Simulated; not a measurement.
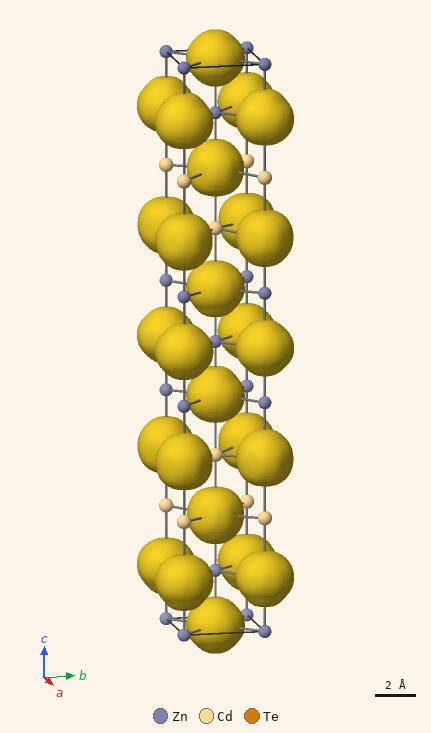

The picture shows: Zn3Cd2Te5. Isosurface of the ELF at 0.55 (yellow), seen slightly off an axis. Core shells and regions of very low density are left out. Sticks mark near contacts.

Space group I4/mmm; a structure generated by program, which may or may not match a known phase.

The calculation used an electronic-structure code, DFT PBE, scalar-relativistic, plane waves, PAW.

> Describe the localisation domains.

At this value the surface marks out ten regions wrapped around Te (the valence shell of each), counted in one cell of 20 atoms. Any copies at cell faces, edges or corners count once. Profiles from the grid: Zn–Te (2.76 Å): the ELF peaks at about 0.65 in the valence shell of Te, 1.3 Å from its nucleus, and is about 0.60 at the midpoint. Cd–Te (2.98 Å): the ELF is about 0.45 at the midpoint and 0.15 at its lowest between the atoms.

Time and hardware: the PBE cell relaxation behind this (10 atoms in its input) took 16 min on 4 threads of Intel Xeon at 2.5 GHz (Skylake/Cascade Lake), with a peak memory of 2.8 GiB. The host was shared, and the program was a development build.
